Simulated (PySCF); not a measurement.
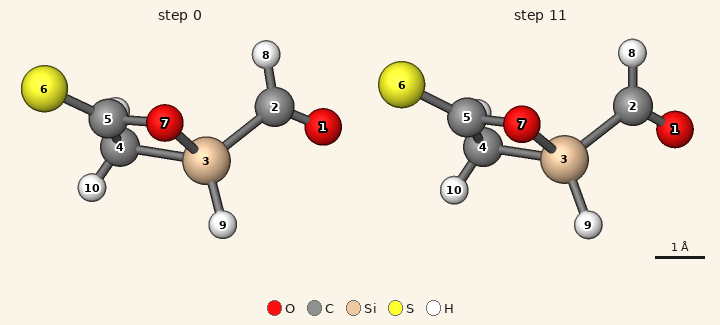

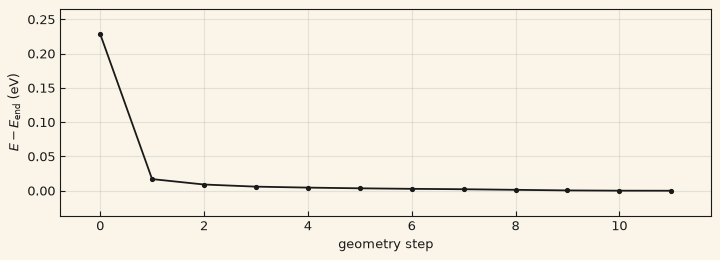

First and last geometry of a relaxation of C3H4O2SSi, with the history of the run. A ball-and-stick model, seen at a tilt.

The start comes from GFN2-xTB. Its atoms were then displaced at random by about 0.01 Å.

Level of theory: PBE0-D3(BJ)/def2-SVP geometry optimisation, gas phase (PySCF 2.14.0, density-fitted response routines). 

What do the curves and the structures tell?

Answer. It converged. The atom that moves furthest after the best rigid fit is an O atom (0.28 Å). Largest moves by element: O 0.28 Å, H 0.22 Å, S 0.14 Å, Si 0.07 Å, C 0.06 Å. Some distances before and after: C–Si 1.963 → 1.881 Å, H–Si 1.436 → 1.483 Å, C–H 1.055 → 1.100 Å, C–C 1.483 → 1.528 Å. Bond angles that change, for instance: C–Si–H 117.4° → 110.8°, O–Si–H 109.2° → 113.5°, O–C–Si 123.3° → 119.3°. After 11 geometry steps the energy has fallen by 0.229 eV. The run took 85 s on 1 thread of Arm Neoverse V1, on a shared host.

```
step  E − E(0), eV
   0        0.0000
   1       -0.2119
   2       -0.2198
   3       -0.2229
   4       -0.2243
   5       -0.2253
   6       -0.2261
   7       -0.2267
   8       -0.2275
   9       -0.2284
  10       -0.2288
  11       -0.2289
```
